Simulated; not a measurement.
Cu (Fm-3m, No. 225): a calculation's starting geometry.

```
Cu
1.0
     3.51764    0.00000    0.00000
     0.00000    3.51764    0.00000
     0.00000    0.00000    3.51764
Cu
4
Direct
  0.00000 0.00000 0.00000
  0.00000 0.50000 0.50000
  0.50000 0.00000 0.50000
  0.50000 0.50000 0.00000
```

Question: What will an integrated-DPC-like image along [111] show? Simulated as the projected potential of neutral atoms (B = 0.5 Å²) blurred by a 0.62 Å probe, the thin-sample limit of integrated differential phase contrast. The display is stretched by a gamma of 0.8; percentages refer to the linear signal. A slight drift was added.

Answer: The columns repeat on a hexagonal net with a repeat of 1.44 Å (plane group p6mm). All columns are alike (Cu). The shortest distance between visible columns is 1.44 Å in projection. Along the beam the structure repeats every 6.09 Å (by the cell; the image doesn't show it).

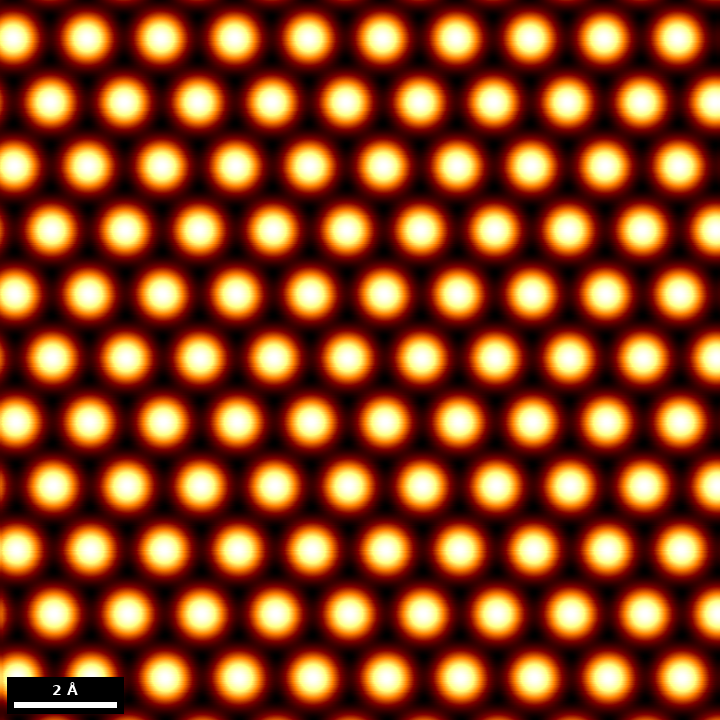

The simulated image.

A run of the calculation behind this needed 0.95 s of wall time on 4 threads (processor not recorded). The program was a development build.
